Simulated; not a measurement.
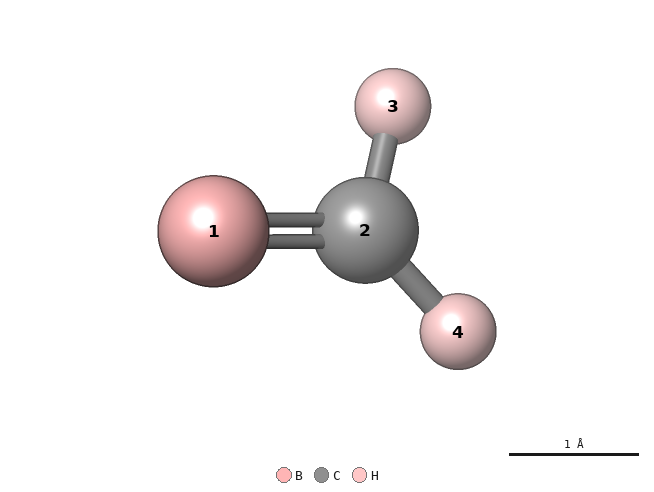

(Drawn from a calculation with the program.)

Orthographic view. Atoms fade into the background with distance from the viewer. State: neutral, doublet. Geometry: moved along internal coordinates away from the minimum.

Write a Z-matrix (Å, degrees) in the order of the atom numbers, with these reference atoms: 2 to 1; 3 to 2, 1; 4 to 2, 3, 1.

```
B  
C    1   1.382
H    2   1.086   1   112.6
H    2   1.086   3   116.9   1   180.0
```

Cost: the run behind this (4 atoms in its input) took 1.3 s on 2 threads (processor not recorded). The program was a development build.
